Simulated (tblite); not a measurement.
# Run report: C$_{5}$H$_{7}$B$_{2}$NO$_{5}$, geometry relaxation (part 1 of 2)

- system: C$_{5}$H$_{7}$B$_{2}$NO$_{5}$, SMILES [O-][n+]1cc(B(O)O)ccc1B(O)O
- method: GFN2-xTB geometry optimisation, gas phase (tblite 0.8.0)

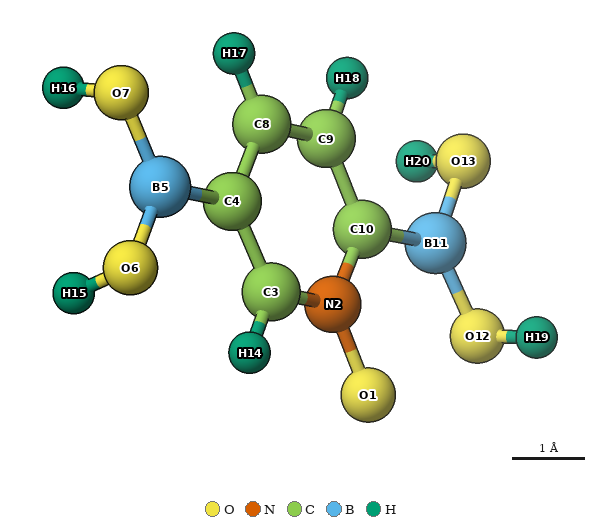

The input geometry (ball-and-stick view, seen at a tilt; atoms are numbered from 1 in the order of the input). Bond lengths as drawn: B–C 1.58 to 1.59 Å, B–O 1.46 to 1.47 Å, C–C 1.39 to 1.41 Å, C–H 1.08 to 1.09 Å, C–N 1.35 to 1.37 Å, H–O 0.98 to 0.99 Å and N–O 1.39 Å.

## Input
```
{"job": {"xc": "GFN2-xTB", "basis": "xTB", "kind": "relax"}, "charge": 0, "multiplicity": 1}
O      1.729700    -1.863000    -1.152800
N      0.869500    -0.933100    -0.588400
C     -0.453400    -1.206800    -0.588300
C     -1.377500    -0.295600    -0.036700
B     -2.923300    -0.612300    -0.037200
O     -3.427600    -1.848200    -0.644300
O     -3.867600     0.333200     0.548900
C     -0.885700     0.879600     0.552400
C      0.482100     1.132200     0.556700
C      1.362200     0.211600    -0.011900
B      2.915700     0.533100     0.005600
O      3.887600    -0.408000    -0.544800
O      3.393600     1.787200     0.602600
H     -0.810300    -2.123400    -1.048100
H     -3.598900    -1.608000    -1.587200
H     -4.121300     0.939600    -0.175700
H     -1.566100     1.598900     0.996600
H      0.832000     2.047800     1.007500
H      4.139400    -0.983600     0.221500
H      3.414700     2.429500    -0.155500
```

The first line tells a small driver script what to run in tblite; the rest is the geometry in Å.

Hardware: 1 CPU thread, shared host.

Command:
```bash
OMP_NUM_THREADS=1 python <driver script> task.json out
```

## Log
```
step      E/eV     max force
  0   -1088.28901    5.061
  1   -1089.17202    1.769
  2   -1089.39539    1.663
  3   -1089.48552    0.935
  4   -1089.55232    0.552
  5   -1089.61920    0.509
  6   -1089.66565    0.663
  7   -1089.78823    1.195
  8   -1089.90573    1.379
  9   -1090.13268    1.397
 10   -1090.32631    1.072
 11   -1090.02449    3.532
 12   -1090.55524    0.830
 13   -1090.65432    0.770
 14   -1090.82799    2.296
 15   -1091.04741    0.928
 16   -1091.15325    0.862
 17   -1091.27619    1.239
 18   -1091.35197    0.543
 19   -1091.41381    0.651
 20   -1091.49248    0.497
 21   -1091.53348    0.683
 22   -1091.58807    0.689
 23   -1091.63011    0.450
 24   -1091.65834    0.461
 25   -1091.67541    0.358
 26   -1091.69071    0.345
 27   -1091.70504    0.319
 28   -1091.71789    0.235
 29   -1091.72802    0.208
 30   -1091.73830    0.265
 31   -1091.74619    0.266
 32   -1091.75288    0.232
 33   -1091.75986    0.213
 34   -1091.76686    0.176
 35   -1091.77262    0.169
 36   -1091.77750    0.158
 37   -1091.78227    0.163
 38   -1091.78738    0.176
 39   -1091.79253    0.199
 40   -1091.79764    0.197
 41   -1091.80266    0.151
 42   -1091.80682    0.123
 43   -1091.80944    0.103
 44   -1091.81115    0.120
 45   -1091.81289    0.118
 46   -1091.81503    0.102
 47   -1091.81732    0.109
 48   -1091.81942    0.118
 49   -1091.82143    0.134
 50   -1091.82373    0.128
 51   -1091.82643    0.132
 52   -1091.82939    0.121
 53   -1091.83227    0.172
 54   -1091.83500    0.184
 55   -1091.83751    0.171
 56   -1091.83997    0.146
 57   -1091.84215    0.129
 58   -1091.84451    0.154
 59   -1091.84726    0.155
 60   -1091.85017    0.134
 61   -1091.85227    0.132
 62   -1091.85348    0.060
 63   -1091.85407    0.063
 64   -1091.85449    0.040
 65   -1091.85488    0.051
 66   -1091.85527    0.052
 67   -1091.85566    0.044
 68   -1091.85608    0.044
 69   -1091.85649    0.046
 70   -1091.85693    0.043
 71   -1091.85737    0.040
 72   -1091.85780    0.042
 73   -1091.85821    0.044
 74   -1091.85861    0.043
 75   -1091.85906    0.052
 76   -1091.85954    0.058
 77   -1091.86005    0.065
 78   -1091.86061    0.064
 79   -1091.86123    0.057
 80   -1091.86185    0.065
 81   -1091.86239    0.064
 82   -1091.86286    0.046
 83   -1091.86334    0.049
 84   -1091.86392    0.042
 85   -1091.86453    0.067
 86   -1091.86503    0.051
 87   -1091.86534    0.045
 88   -1091.86557    0.034
 89   -1091.86557    0.034
 90   -1091.86567    0.031
 91   -1091.86596    0.024
 92   -1091.86603    0.022
 93   -1091.86625    0.023
 94   -1091.86633    0.017
 95   -1091.86639    0.016
 96   -1091.86644    0.017
 97   -1091.86651    0.019
 98   -1091.86659    0.020
 99   -1091.86668    0.021
100   -1091.86676    0.019
101   -1091.86682    0.017
102   -1091.86687    0.017
103   -1091.86692    0.019
104   -1091.86697    0.019
105   -1091.86704    0.017
106   -1091.86710    0.016
107   -1091.86714    0.014
108   -1091.86717    0.011
109   -1091.86720    0.011
110   -1091.86722    0.011
111   -1091.86725    0.015
112   -1091.86727    0.013
113   -1091.86730    0.012
114   -1091.86733    0.014
115   -1091.86736    0.015
116   -1091.86740    0.017
117   -1091.86744    0.015
118   -1091.86747    0.012
119   -1091.86750    0.014
120   -1091.86752    0.013
121   -1091.86754    0.012
122   -1091.86757    0.011
123   -1091.86760    0.013
124   -1091.86763    0.012
125   -1091.86766    0.011
126   -1091.86768    0.011
127   -1091.86770    0.010
128   -1091.86772    0.010
129   -1091.86774    0.011
130   -1091.86776    0.008
131   -1091.86777    0.007
132   -1091.86778    0.006
133   -1091.86779    0.006
134   -1091.86780    0.005
135   -1091.86780    0.006
136   -1091.86781    0.006
137   -1091.86781    0.007
138   -1091.86782    0.007
139   -1091.86783    0.007
140   -1091.86783    0.006
141   -1091.86784    0.006
142   -1091.86785    0.007
143   -1091.86786    0.007
144   -1091.86786    0.005
145   -1091.86787    0.005
146   -1091.86787    0.004
147   -1091.86788    0.005
148   -1091.86788    0.005
149   -1091.86789    0.005
150   -1091.86789    0.005
151   -1091.86790    0.005
152   -1091.86790    0.005
153   -1091.86791    0.005
154   -1091.86791    0.006
155   -1091.86792    0.006
156   -1091.86792    0.006
157   -1091.86793    0.006
158   -1091.86794    0.005
159   -1091.86794    0.007
160   -1091.86795    0.007
161   -1091.86796    0.006
162   -1091.86797    0.005
163   -1091.86797    0.004
```

## Trajectory as extended XYZ (Å, eV, eV/Å), 12 frames, from step=0 to step=163
```
20
Properties=species:S:1:pos:R:3:forces:R:3 step=0 energy=-1088.28901
O     1.7297   -1.8630   -1.1528   -3.2420   3.3070   2.0410
N     0.8695   -0.9331   -0.5884    2.6160  -3.0700  -1.6080
C    -0.4534   -1.2068   -0.5883   -0.3400   0.9250   0.2960
C    -1.3775   -0.2956   -0.0367    0.4230  -0.5420   0.0280
B    -2.9233   -0.6123   -0.0372   -1.9170  -0.5870   0.0570
O    -3.4276   -1.8482   -0.6443    0.7020   2.6510  -0.4810
O    -3.8676    0.3332    0.5489    1.3990  -0.8150  -1.9780
C    -0.8857    0.8796    0.5524    0.1680   0.1130  -0.0440
C     0.4821    1.1322    0.5567   -0.7060  -0.4860  -0.2120
C     1.3622    0.2116   -0.0119    0.3380   0.1690  -0.1140
B     2.9157    0.5331    0.0056    2.1700  -0.2550  -0.2190
O     3.8876   -0.4080   -0.5448   -1.3200   1.2190   2.6530
O     3.3936    1.7872    0.6026   -1.0040  -0.9760  -2.4900
H    -0.8103   -2.1234   -1.0481    0.3450   0.1620   0.1170
H    -3.5989   -1.6080   -1.5872    0.0320  -0.7070   1.2190
H    -4.1213    0.9396   -0.1757   -0.0360  -0.4790   0.9680
H    -1.5661    1.5989    0.9966    0.0390  -0.2430  -0.1020
H     0.8320    2.0478    1.0075    0.3000  -0.1640  -0.0660
H     4.1394   -0.9836    0.2215   -0.1570   0.5700  -1.4440
H     3.4147    2.4295   -0.1555    0.1910  -0.7910   1.3790
20
Properties=species:S:1:pos:R:3:forces:R:3 step=14 energy=-1090.82799
O     1.6725   -1.7984   -1.0872    0.2340  -0.0370   0.2050
N     0.9099   -0.9738   -0.4997   -0.0680  -0.2230  -0.2490
C    -0.4269   -1.2172   -0.4783    0.2390   0.0300  -0.0380
C    -1.3416   -0.3450    0.0795    0.2940   0.0010   0.0730
B    -2.8901   -0.5371   -0.1689   -0.0270   0.4180  -0.7290
O    -3.1453   -1.5849   -0.9841   -1.5900  -0.4830  -0.4240
O    -3.6003    0.5615    0.1915   -1.6290  -0.0640  -0.1090
C    -0.8486    0.8386    0.6346    0.1500   0.1290   0.0370
C     0.5186    1.0726    0.5847   -0.2590   0.2090   0.0780
C     1.4252    0.1702    0.0309   -0.6000  -0.4940   0.2240
B     2.9807    0.5444    0.0488    0.1760   0.2690   0.2660
O     4.0991   -0.2499    0.0285   -1.3720  -1.3860  -1.1230
O     2.9912    1.8933    0.2594    1.3180   0.8120  -0.8490
H    -0.7517   -2.1289   -0.9737    0.2050   0.2210   0.1550
H    -4.0038   -1.8627   -1.4173    1.2330   0.8190   0.9740
H    -4.5687    0.7570    0.0413    1.5560  -0.7420   0.0490
H    -1.5649    1.5508    1.0512    0.4960  -0.2400  -0.1560
H     0.9252    2.0131    0.9336   -0.0930  -0.1900   0.1060
H     3.9235   -1.2075   -0.2990    0.1790   2.1390   0.8140
H     3.6910    2.5146   -0.0548   -0.4430  -1.1900   0.6940
20
Properties=species:S:1:pos:R:3:forces:R:3 step=29 energy=-1091.72802
O     1.8038   -1.8135   -0.8650   -0.0720   0.0880   0.0150
N     0.9706   -0.9562   -0.4388    0.0240   0.0270   0.1720
C    -0.3577   -1.1932   -0.5004    0.0400  -0.0430  -0.0960
C    -1.3112   -0.3144   -0.0174    0.1690   0.0220  -0.0950
B    -2.8535   -0.5152   -0.2906    0.1120   0.0450  -0.0100
O    -3.2748   -1.5841   -1.0043    0.0590   0.0530   0.0850
O    -3.6772    0.4705    0.1395    0.0110  -0.0860  -0.0010
C    -0.8529    0.8448    0.6143   -0.0930   0.0330   0.0680
C     0.5027    1.0949    0.6602   -0.0780   0.0600  -0.0460
C     1.4102    0.2185    0.0887   -0.0550   0.1330  -0.0030
B     2.9243    0.6598   -0.0144    0.1690  -0.0080   0.1170
O     3.9526   -0.1839   -0.1984    0.0040  -0.1090  -0.0310
O     3.1431    1.9876    0.1231   -0.0610  -0.0140   0.0790
H    -0.6370   -2.1156   -0.9808   -0.0180  -0.0950  -0.0240
H    -4.2135   -1.6121   -1.1869   -0.0620  -0.1170  -0.0590
H    -4.6011    0.3705   -0.0854   -0.1290   0.0600   0.0370
H    -1.5728    1.5319    1.0239    0.0020   0.0530   0.0420
H     0.9160    1.9903    1.1051   -0.1650  -0.0670  -0.0740
H     3.6560   -1.0914   -0.3388   -0.0460  -0.1070  -0.1360
H     4.0674    2.2215    0.0876    0.1900   0.0710  -0.0440
20
Properties=species:S:1:pos:R:3:forces:R:3 step=44 energy=-1091.81115
O     1.8175   -1.7797   -0.7741    0.0360   0.0400   0.0250
N     0.9872   -0.8975   -0.3807   -0.0030   0.0160  -0.0330
C    -0.3310   -1.1457   -0.5171   -0.0110  -0.0140   0.0190
C    -1.3102   -0.2811   -0.0673   -0.0160  -0.0030   0.0270
B    -2.8534   -0.5261   -0.3232   -0.0100   0.0020   0.0260
O    -3.2565   -1.6207   -1.0056    0.1020  -0.0090   0.0230
O    -3.6955    0.4290    0.1375    0.0300   0.0010   0.0230
C    -0.8852    0.8798    0.5855   -0.0020   0.0410  -0.0500
C     0.4647    1.1643    0.6452   -0.0050  -0.0210   0.0240
C     1.4131    0.2892    0.1373   -0.0090   0.0050  -0.0040
B     2.9633    0.6564    0.0511   -0.0210  -0.0260  -0.0760
O     3.8826   -0.2568   -0.2984   -0.0110   0.0320   0.0030
O     3.3047    1.9511    0.2617   -0.0710  -0.0700   0.0210
H    -0.5596   -2.0857   -0.9955   -0.0700   0.0140  -0.0090
H    -4.1955   -1.7224   -1.1645    0.0030  -0.0130  -0.0030
H    -4.6312    0.3191   -0.0284   -0.0540  -0.0200  -0.0080
H    -1.6215    1.5469    1.0019    0.0120   0.0420  -0.0380
H     0.8241    2.0822    1.0829    0.0060  -0.0090  -0.0130
H     3.4459   -1.1046   -0.5159    0.0110  -0.0480  -0.0350
H     4.2314    2.1129    0.0888    0.0820   0.0410   0.0770
```

Time and hardware: the GFN2-xTB geometry optimisation behind this (20 atoms in its input) took 1.5 s on one thread of Arm Neoverse V1. The machine was shared with other jobs.
